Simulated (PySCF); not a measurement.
# C4H3F2NO: spin–spin coupling calculation

C4H3F2NO, SMILES NC(=O)C#CC(F)F, computed with B3LYP/6-31G* H:pcJ-1 F:pcJ-1 indirect spin-spin coupling, non-relativistic, gas phase (PySCF 2.14.0).

The geometry comes from this level: GFN2-xTB.

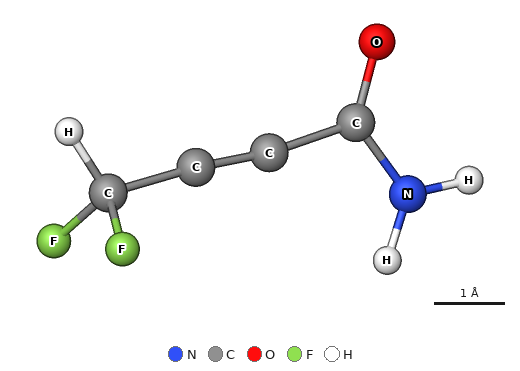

The structure as given in the input (ball-and-stick view, seen at a tilt).

### Key numbers

| quantity | value |
| --- | --- |
| outcome | converged |
| total energy | −483.825127 hartree |
| HOMO | −7.57 eV |
| LUMO | −1.44 eV |
| dipole moment | 2.26 D |
| hardware | 1 CPU thread, shared host |
| wall time | 16 s |
| peak memory | 0.81 GiB |

### Input file
```
{"job": {"xc": "B3LYP", "basis": {"default": "6-31G*", "H": "pcJ-1", "F": "pcJ-1"}, "nuclei": ["H", "F", "P", "Si", "B"], "kind": "j"}, "charge": 0, "multiplicity": 1}
N      2.294787     0.094812    -0.956971
C      1.721610    -0.371169     0.174121
O      2.315119    -0.911466     1.075019
C      0.281151    -0.156126     0.207950
C     -0.904020    -0.045612     0.371774
C     -2.345279     0.140053     0.467608
F     -2.670940     1.454741     0.391966
F     -2.982740    -0.473026    -0.560931
H      3.289704    -0.007966    -1.072202
H      1.759406     0.538963    -1.681753
H     -2.753374    -0.260534     1.411520
```

The first line tells a small driver script what to run in PySCF; the rest is the geometry in Å.

Command:
```bash
OMP_NUM_THREADS=1 python <driver script> task.json out
```

### What the program printed
```
coarse grid: 10528 points
cycle   1  E = -483.6141075794  dE =  1.498e+00  |g| = 1.129e+00  |ddm| = 3.638e+00
cycle   2  E = -482.5024947686  dE =  1.112e+00  |g| = 2.526e+00  |ddm| = 4.817e+00
cycle   3  E = -483.8019364629  dE = -1.299e+00  |g| = 4.937e-01  |ddm| = 4.013e+00
cycle   4  E = -483.8513469733  dE = -4.941e-02  |g| = 1.422e-01  |ddm| = 6.288e-01
cycle   5  E = -483.8544287171  dE = -3.082e-03  |g| = 5.230e-02  |ddm| = 1.686e-01
cycle   6  E = -483.8549896782  dE = -5.610e-04  |g| = 2.323e-02  |ddm| = 6.325e-02
cycle   7  E = -483.8551090165  dE = -1.193e-04  |g| = 9.209e-03  |ddm| = 2.110e-02
cycle   8  E = -483.8551271616  dE = -1.815e-05  |g| = 1.976e-03  |ddm| = 1.012e-02
cycle   9  E = -483.8551280428  dE = -8.812e-07  |g| = 5.062e-04  |ddm| = 2.847e-03
final grid: 106360 points
cycle  10  E = -483.8251152760  dE = -8.285e-05  |g| = 7.939e-03  |ddm| = 3.322e-02
cycle  11  E = -483.8250933276  dE =  2.195e-05  |g| = 1.355e-02  |ddm| = 1.630e-02
cycle  12  E = -483.8251254644  dE = -3.214e-05  |g| = 2.490e-03  |ddm| = 1.418e-02
cycle  13  E = -483.8251266474  dE = -1.183e-06  |g| = 4.849e-04  |ddm| = 3.590e-03
cycle  14  E = -483.8251266845  dE = -3.712e-08  |g| = 1.426e-04  |ddm| = 5.302e-04
cycle  15  E = -483.8251266870  dE = -2.515e-09  |g| = 8.682e-05  |ddm| = 1.820e-04
cycle  16  E = -483.8251266889  dE = -1.891e-09  |g| = 1.299e-05  |ddm| = 7.418e-05
cycle  17  E = -483.8251266889  dE = -3.683e-11  |g| = 3.827e-06  |ddm| = 1.527e-05
```

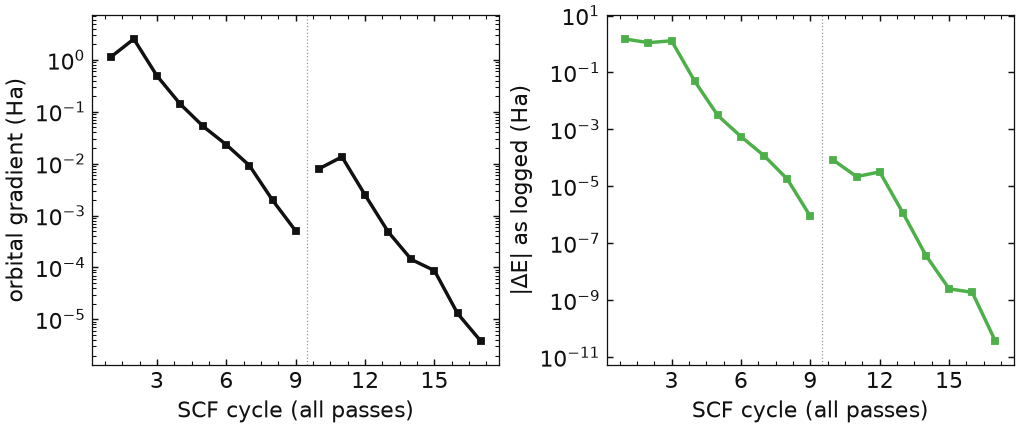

Convergence of the self-consistent field: orbital gradient and size of the energy change against the SCF cycle. The dotted line marks the change from a coarse to the final integration grid. The first 9 cycles use a coarse grid, the final grid takes over at cycle 10, and the field converges after 17 cycles in all.

```
converged SCF energy = -483.8251266889

Indirect spin-spin couplings (Hz)
  i      j    bonds     total        FC       PSO       DSO        SD
  6 F    7 F    2    321.120    50.270   167.248    -0.712   104.313
  6 F    8 H    6      0.182     0.438     0.518    -0.770    -0.004
  6 F   10 H    2     59.892    63.492     1.153    -1.081    -3.672
  7 F    8 H    6      0.186     0.442     0.518    -0.770    -0.004
  7 F   10 H    2     59.899    63.499     1.153    -1.081    -3.672
  8 H    9 H    2      5.001     5.862     5.116    -5.977         -
  9 H   10 H    6     -0.153     0.114     0.493    -0.760         -
```

Hardware used: one thread of Arm Neoverse V2. The machine was shared with other jobs.
